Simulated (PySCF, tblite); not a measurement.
# C₈H₁₄Ge: geometry, infrared bands and NMR shifts

Aim: predict the infrared bands and NMR shifts of C₈H₁₄Ge (`CC(C)(C)[C]1=CC=[CH][GeH2]1`).

The runs use tblite 0.8.0 and PySCF 2.14.0, with density-fitted response routines of our own; the level of theory stands in each step. All values are computed, except where a source is named. Atoms count from 0, in the outputs and in this text.

## (1) Starting geometry

23 atoms, charge 0, multiplicity 1; geometry from: force field or distance geometry start.

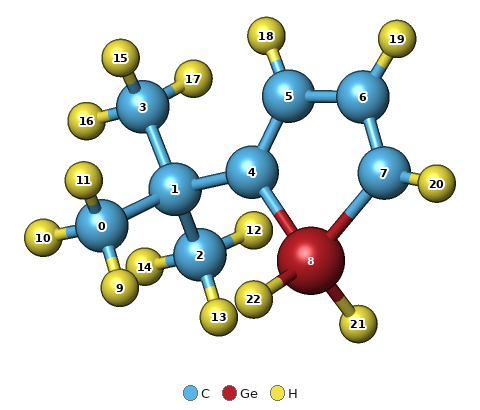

As it starts; carbon blue, germanium red, hydrogen yellow, atoms numbered; sticks join atoms by distance.

## (2) Optimising the geometry with GFN2-xTB

The job: settings as JSON, then the geometry in Å.

```
{"job": {"kind": "relax", "xc": "GFN2-xTB", "basis": "xTB"}, "charge": 0, "multiplicity": 1}
C     -1.423700    -1.005100     1.088400
C     -0.987200     0.164900     0.174400
C     -1.694600     0.055700    -1.170700
C     -1.393600     1.498600     0.846600
C      0.525000     0.058200    -0.034700
C      1.443200     0.955700     0.331200
C      2.843200     0.615500     0.006500
C      3.024100    -0.541900    -0.605900
Ge     1.370800    -1.437100    -0.897000
H     -1.229600    -1.984900     0.616200
H     -2.527200    -0.946900     1.287800
H     -0.899100    -0.970100     2.063700
H     -1.364700     0.867300    -1.847100
H     -1.502300    -0.920200    -1.663800
H     -2.806800     0.164800    -1.041900
H     -0.927600     1.589400     1.870900
H     -2.494100     1.542400     0.994200
H     -1.090100     2.352200     0.229000
H      1.214600     1.883000     0.850100
H      3.676500     1.262300     0.268200
H      3.982300    -0.921100    -0.903400
H      1.003500    -1.528400    -2.400500
H      1.252800    -2.727100    -0.052200
```

Run with:

```bash
$ OMP_NUM_THREADS=1 python probes_run.py task.json out
```

One launch serves the whole session: the jobs run in the order shown.

Standard output:

```text
step      E/eV     max force
  0    -710.79083    1.652
  1    -710.92712    0.726
  2    -710.98062    0.579
  3    -711.00542    0.391
  4    -711.03163    0.289
  5    -711.04668    0.340
  6    -711.06154    0.305
  7    -711.07003    0.341
  8    -711.07634    0.229
  9    -711.08114    0.158
 10    -711.08565    0.141
 11    -711.08887    0.133
 12    -711.09053    0.098
 13    -711.09130    0.095
 14    -711.09182    0.079
 15    -711.09234    0.060
 16    -711.09283    0.065
 17    -711.09317    0.046
 18    -711.09337    0.040
 19    -711.09352    0.027
 20    -711.09366    0.029
 21    -711.09382    0.031
 22    -711.09398    0.035
 23    -711.09417    0.036
 24    -711.09438    0.042
 25    -711.09457    0.040
 26    -711.09471    0.026
 27    -711.09478    0.019
 28    -711.09483    0.022
 29    -711.09488    0.022
 30    -711.09494    0.016
 31    -711.09499    0.020
 32    -711.09504    0.021
 33    -711.09508    0.016
 34    -711.09511    0.011
 35    -711.09513    0.009
```

Relaxation path: (not every step is listed)

```csv
step,energy from step 0 (eV),largest force (eV/Å)
0,0.0000,1.6520
1,-0.1363,0.7259
2,-0.1898,0.5785
3,-0.2146,0.3906
4,-0.2408,0.2892
5,-0.2559,0.3402
6,-0.2707,0.3048
7,-0.2792,0.3415
8,-0.2855,0.2293
10,-0.2948,0.1405
12,-0.2997,0.0983
14,-0.3010,0.0791
16,-0.3020,0.0653
18,-0.3025,0.0402
20,-0.3028,0.0293
22,-0.3031,0.0355
24,-0.3035,0.0417
26,-0.3039,0.0257
28,-0.3040,0.0217
30,-0.3041,0.0155
31,-0.3042,0.0202
32,-0.3042,0.0208
33,-0.3043,0.0156
34,-0.3043,0.0115
35,-0.3043,0.0086
```

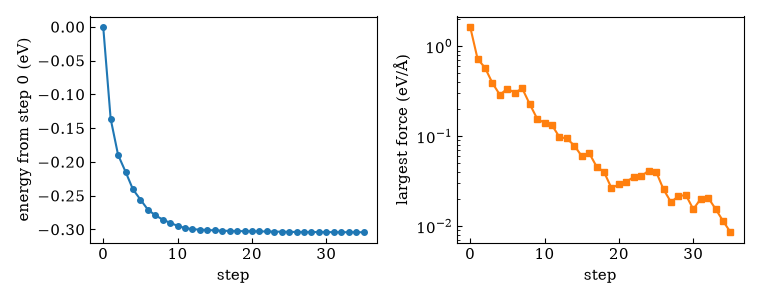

Energy and force, step by step.

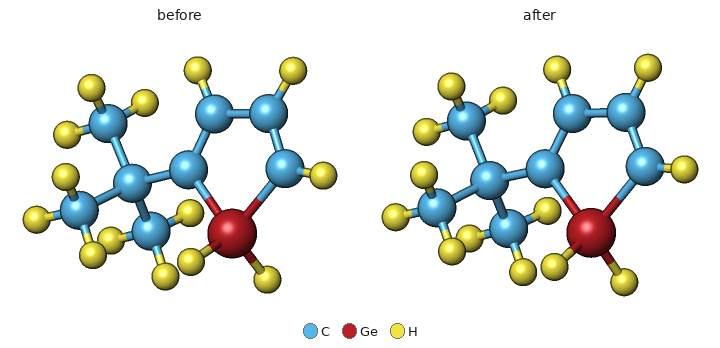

The geometry before (left) and after (right).

Close pairs (by a distance rule), those that changed most:

```csv
bond,before (Å),after (Å),change (Å)
C4–Ge8,1.922,1.972,+0.050
Ge8–H21,1.550,1.504,-0.046
C7–Ge8,1.903,1.946,+0.044
Ge8–H22,1.547,1.504,-0.042
C3–H15,1.129,1.087,-0.041
C2–H14,1.125,1.088,-0.037
C0–H10,1.123,1.088,-0.035
C1–C4,1.530,1.501,-0.029
```

The end geometry stands in the next job.

## (3) Infrared spectrum with GFN2-xTB

The job: settings as JSON, then the geometry in Å.

```
{"job": {"kind": "ir", "xc": "GFN2-xTB", "basis": "xTB"}, "charge": 0, "multiplicity": 1}
C     -1.448887    -0.981383     1.094815
C     -1.003514     0.179867     0.198822
C     -1.712330     0.073835    -1.155520
C     -1.384352     1.504908     0.864661
C      0.474712     0.054562    -0.030338
C      1.424420     0.929729     0.323374
C      2.812578     0.607795     0.010680
C      3.070132    -0.546141    -0.612807
Ge     1.378518    -1.461706    -0.910415
H     -1.225989    -1.933122     0.613711
H     -2.519138    -0.930608     1.284441
H     -0.924660    -0.945020     2.047846
H     -1.374070     0.865497    -1.821488
H     -1.491140    -0.886734    -1.619957
H     -2.790123     0.159242    -1.032829
H     -0.915541     1.594783     1.841776
H     -2.463027     1.555126     0.999205
H     -1.078033     2.347656     0.249239
H      1.226741     1.863925     0.828520
H      3.579941     1.315309     0.296275
H      4.067487    -0.853618    -0.876661
H      1.036056    -1.691221    -2.356808
H      1.255464    -2.795696    -0.226464
```

Standard output:

```text
mode    cm-1     km/mol
  1      -9.7      0.04
  2     121.0      0.16
  3     165.3      1.17
  4     181.8      0.39
  5     224.7      0.02
  6     244.9      0.16
  7     282.1      1.19
  8     285.3      0.22
  9     302.8      2.40
 10     330.2      2.80
 11     364.0      0.01
 12     385.4      8.09
 13     398.8     23.01
 14     452.3      5.09
 15     531.5     38.65
 16     556.4     74.09
 17     564.9     13.16
 18     600.1     35.65
 19     619.6      6.76
 20     734.0     52.59
 21     744.0     47.92
 22     826.4    188.88
 23     849.6     27.72
 24     866.4      6.01
 25     911.8      0.35
 26     958.9      1.14
 27     961.3      0.60
 28     962.2      0.02
 29    1005.0      3.31
 30    1027.8      0.14
 31    1031.0      3.83
 32    1046.8      0.15
 33    1121.9      5.26
 34    1225.5      8.17
 35    1226.3     10.11
 36    1250.1      1.05
 37    1275.7     18.74
 38    1298.9      0.90
 39    1396.1      4.33
 40    1399.5      4.49
 41    1420.6      0.50
 42    1484.4      0.00
 43    1487.1      0.43
 44    1493.5      1.90
 45    1499.0      3.35
 46    1507.3      2.47
 47    1514.5      3.00
 48    1563.4     14.26
 49    1634.1      1.13
 50    1934.5    283.74
 51    1995.6    508.66
 52    3000.6      3.24
 53    3007.1     66.36
 54    3020.1      7.30
 55    3021.7      2.47
 56    3024.8     19.46
 57    3026.0     22.04
 58    3028.9    107.31
 59    3034.2     72.29
 60    3037.6     22.11
 61    3044.3     47.40
 62    3070.0     77.85
 63    3091.9     51.83
```

Hardware: 1 thread of Arm Neoverse V2, shared host.

The strongest bands and the atoms that carry them (share of the mass-weighted mode):

```csv
cm⁻¹,km/mol,atoms
556,74.1,"H22 18 %, H21 18 %, C5 17 %, C7 11 %"
826,188.9,"H21 43 %, H22 43 %"
1934,283.7,"H22 51 %, H21 48 %"
1996,508.7,"H21 50 %, H22 48 %"
3007,66.4,"H9 63 %, H13 27 %"
3029,107.3,"H14 32 %, H10 31 %, H16 17 %"
3034,72.3,"H17 46 %, H15 30 %"
3070,77.8,H18 88 %
```

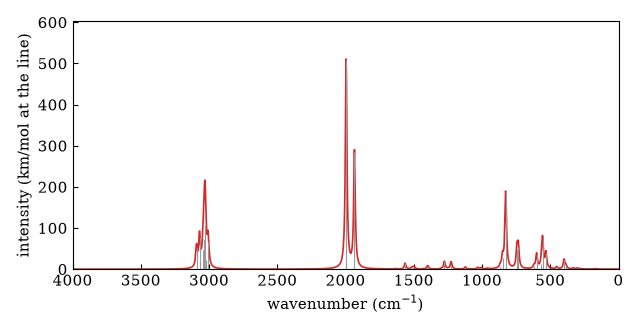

The infrared spectrum from these modes, unscaled. Lines are broadened to a width of 14 cm⁻¹ (Lorentzian).

## (4) Shielding tensors: PBE0/pcSseg-1

Settings changed since step 3:

```diff
@@ -1,2 +1,2 @@
-{"job": {"kind": "ir", "xc": "GFN2-xTB", "basis": "xTB"}, "charge": 0, "multiplicity": 1}
+{"job": {"kind": "nmr", "xc": "PBE0", "basis": "pcSseg-1"}, "charge": 0, "multiplicity": 1}
 C     -1.448887    -0.981383     1.094815
```

With the program's defaults for keys left out, this is: GIAO PBE0/pcSseg-1 NMR shielding, non-relativistic, gas phase.

Standard output:

```text
coarse grid: 83464 points
cycle   1  E = -2389.2279152569  dE =  4.275e-01  |g| = 9.712e-01  |ddm| = 4.461e+00
cycle   2  E = -2389.1864226651  dE =  4.149e-02  |g| = 1.022e+00  |ddm| = 1.306e+00
cycle   3  E = -2389.3332550831  dE = -1.468e-01  |g| = 9.427e-02  |ddm| = 8.287e-01
cycle   4  E = -2389.3345713376  dE = -1.316e-03  |g| = 5.339e-02  |ddm| = 1.471e-01
cycle   5  E = -2389.3352662107  dE = -6.949e-04  |g| = 1.356e-02  |ddm| = 6.174e-02
cycle   6  E = -2389.3353145465  dE = -4.834e-05  |g| = 3.664e-03  |ddm| = 1.708e-02
cycle   7  E = -2389.3353179438  dE = -3.397e-06  |g| = 6.869e-04  |ddm| = 3.963e-03
final grid: 177912 points
cycle   8  E = -2389.3353340313  dE = -9.916e-08  |g| = 8.447e-04  |ddm| = 3.900e-03
cycle   9  E = -2389.3353338553  dE =  1.761e-07  |g| = 1.214e-03  |ddm| = 1.995e-03
cycle  10  E = -2389.3353341986  dE = -3.433e-07  |g| = 2.009e-04  |ddm| = 1.253e-03
cycle  11  E = -2389.3353342096  dE = -1.098e-08  |g| = 3.592e-05  |ddm| = 2.499e-04
cycle  12  E = -2389.3353342098  dE = -2.574e-10  |g| = 5.408e-06  |ddm| = 3.524e-05
converged SCF energy = -2389.3353342098

GIAO shielding tensors (ppm)
atom      isotropic    diamagn.    paramagn.     s11        s22        s33       span
  0 C      150.062     248.755     -98.694    129.786    139.568    180.831     51.046
  1 C      148.526     240.239     -91.713    136.787    152.112    156.680     19.893
  2 C      149.838     248.935     -99.097    127.781    141.331    180.402     52.621
  3 C      158.028     248.168     -90.139    142.889    147.959    183.237     40.348
  4 C       16.883     263.782    -246.899    -70.443     -7.033    128.125    198.567
  5 C       47.123     251.999    -204.876    -50.925     54.458    137.837    188.762
  6 C       32.625     253.562    -220.937    -82.160     42.983    137.053    219.213
  7 C       53.195     262.724    -209.529    -56.028     50.154    165.460    221.488
  8 Ge    1508.243    2755.765   -1247.522   1382.158   1499.067   1643.504    261.346
  9 H       30.481      32.183      -1.702     25.834     30.749     34.860      9.026
 10 H       30.491      31.683      -1.191     26.457     28.032     36.985     10.527
 11 H       30.602      31.772      -1.171     27.741     27.915     36.150      8.410
 12 H       30.543      31.803      -1.261     27.674     27.900     36.053      8.378
 13 H       30.517      32.252      -1.735     25.862     30.833     34.856      8.994
 14 H       30.495      31.720      -1.225     26.380     28.144     36.962     10.582
 15 H       30.349      32.038      -1.688     26.691     27.986     36.372      9.681
 16 H       30.590      31.201      -0.611     26.527     28.645     36.598     10.071
 17 H       30.403      32.003      -1.599     26.796     27.968     36.446      9.650
 18 H       25.079      34.837      -9.758     22.634     22.653     29.950      7.317
 19 H       24.599      29.552      -4.954     22.807     23.353     27.635      4.828
 20 H       25.359      30.388      -5.029     24.169     25.100     26.807      2.638
 21 H       27.046      29.712      -2.666     19.867     22.957     38.315     18.448
 22 H       27.033      29.709      -2.676     19.870     22.935     38.293     18.423
```

Run time: 62 s. Hardware: 1 thread of Arm Neoverse V2, shared host; peak memory 1.2 GiB.

Shifts follow as δ = σ(reference) − σ, with reference shieldings (ppm) from runs at the same level and on the same kind of geometry: ¹H TMS 31.72, ¹³C TMS 186.9, ⁷³Ge GeMe4 1331. The references are single molecules in the gas phase. Atoms listed in one row are averaged.

```csv
atoms,environment,σ (ppm),δ (ppm)
C4,fully substituted alkene carbon,16.9,170.0
C6,alkene CH,32.6,154.3
C5,alkene CH,47.1,139.8
C7,alkene CH,53.2,133.7
C1,allylic quaternary sp3 carbon,148.5,38.4
"C0, C2, C3",methyl carbon,152.6,34.3
H19,hydrogen on an alkene CH,24.60,7.12
H18,hydrogen on an alkene CH,25.08,6.64
H20,hydrogen on an alkene CH,25.36,6.36
"H21, H22","hydrogen on a germanium bonded to 2 C, in a 5-membered ring",27.04,4.68
"H9, H10, H11, H12, H13 and 4 more",hydrogen on a methyl carbon,30.50,1.22
Ge8,"germanium bonded to 2 C, 2 H, in a 5-membered ring",1508,-177
```

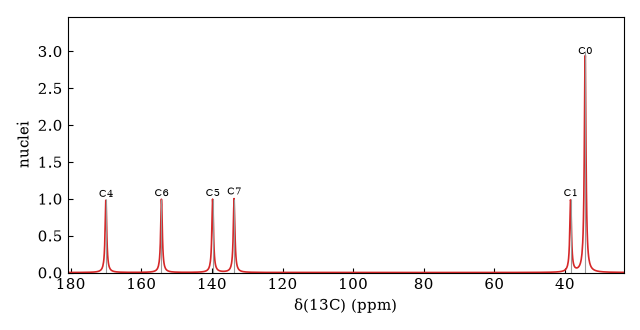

¹³C lines at the computed shifts, without couplings. Lines are broadened to a width of 0.54 ppm (Lorentzian).

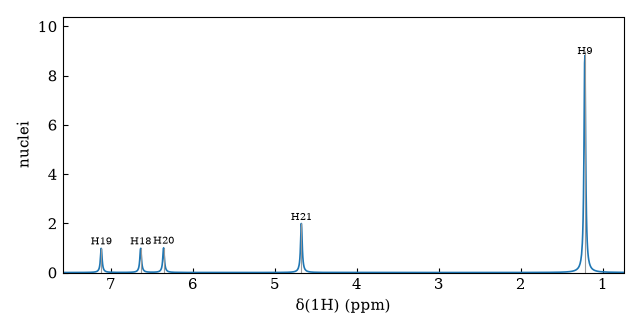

¹H lines at the computed shifts, without couplings. Lines are broadened to a width of 0.02 ppm (Lorentzian).

The run also stored atomic charges by several schemes (e):

```csv
atoms,Mulliken,IAO,Hirshfeld,ESP fit
"C0, C2, C3",-0.14,-0.41,-0.12,-0.53
C1,-0.57,0.06,0.02,0.67
C4,-0.33,-0.21,-0.06,-0.32
C5,-0.08,-0.17,-0.06,-0.11
C6,-0.04,-0.14,-0.05,-0.08
C7,-0.40,-0.40,-0.15,-0.42
Ge8,0.60,0.59,0.32,0.47
```

Mulliken charges:

C0 -0.14; C1 -0.57; C2 -0.14; C3 -0.15; C4 -0.33; C5 -0.08; C6 -0.04; C7 -0.40; Ge8 0.60; H9 0.11; H10 0.11; H11 0.11; H12 0.11; H13 0.11; H14 0.11; H15 0.12; H16 0.11; H17 0.12; H18 0.08; H19 0.09; H20 0.10; H21 -0.01; H22 -0.01

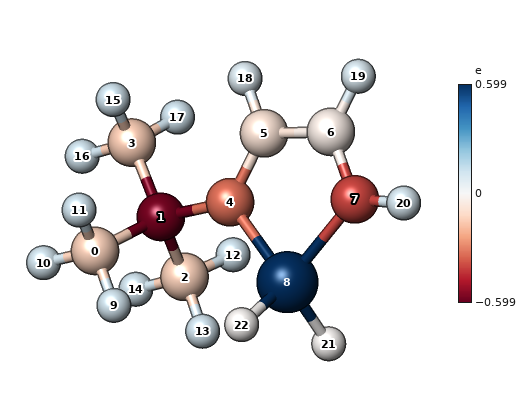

Mulliken charges, as colours on the atoms.

Mayer bond orders: C0–C1 1.01, C1–C2 1.01, C1–C3 1.06, C1–C4 0.92, C4–C5 1.79, C5–C6 1.10, C6–C7 1.79, C7–Ge8 0.90, Ge8–C4 0.85.

Ring of atoms C4, C5, C6, C7, Ge8: NICS(0) 0.7, NICS(1) -1.7, NICS(1)zz 2.9 ppm (means of both faces).

The fields below are evaluated on a grid from the run's orbitals.

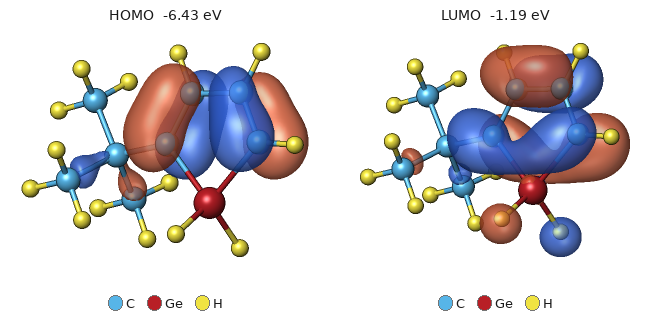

PBE0/pcSseg-1 orbitals near the gap, drawn at the value that encloses 70 % of each; the two colours are the two signs.

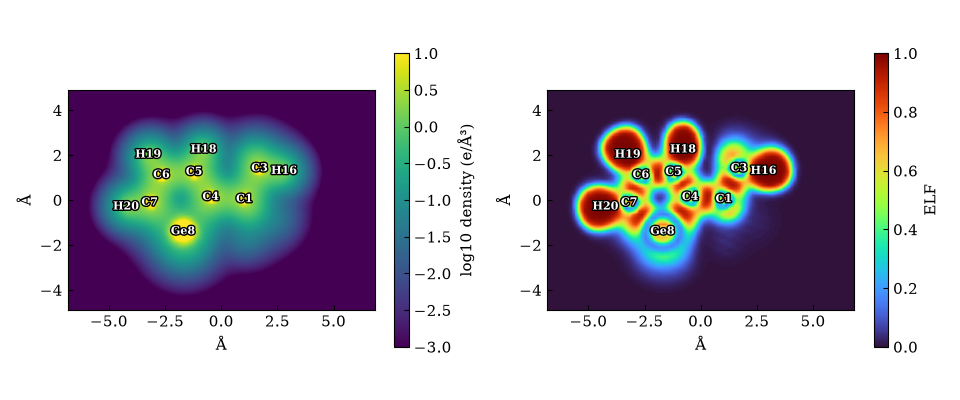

Density (left) and ELF (right) in a plane through or near 11 of the atoms.

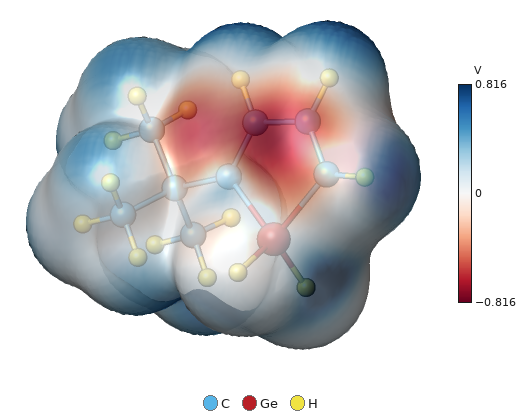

The potential that a unit positive charge feels on the 0.002 e/bohr³ surface, from -0.68 V near C7 to 0.82 V near H13.

## (5) Results

```
                                                               quantity                                       value
                              strongest single infrared mode (GFN2-xTB)                       1996 cm⁻¹, 509 km/mol
                                           zero-point energy (GFN2-xTB)                              118.2 kcal/mol
¹³C shifts against TMS (PBE0/pcSseg-1, means over atoms taken as alike)  170.0, 154.3, 139.8, 133.7, 38.4, 34.3 ppm
 ¹H shifts against TMS (PBE0/pcSseg-1, means over atoms taken as alike)            7.12, 6.64, 6.36, 4.68, 1.22 ppm
                              ⁷³Ge shifts against GeMe4 (PBE0/pcSseg-1)                                    -177 ppm
                                  surface potential, least and greatest                          -0.68 V and 0.82 V
```

In words: Over 35 steps the energy fell by 0.304 eV; of the close pairs, C4–Ge8 changed most, 1.922 to 1.972 Å. The lowest mode is slightly imaginary (10i cm⁻¹), a soft motion within the noise of the Hessian, so the minimum is not strictly shown. The strongest single mode, at 1996 cm⁻¹, moves mainly H21 and H22. GFN2-xTB is a fitted tight-binding method: band positions and strengths are rough. Its intensities can rank the bands wrongly. At PBE0/pcSseg-1: The largest span, 261 ppm, is at Ge8, where the paramagnetic term is -1248 ppm. By nearest atom (PBE0/pcSseg-1), the HOMO sits on C4, C7 about 27 % each; C5 17 % and the LUMO on C4, C7 about 21 % each; C5, C6 about 14 % each. Spin-orbit coupling is left out, which matters for shieldings and couplings at and beside the heavy atoms.
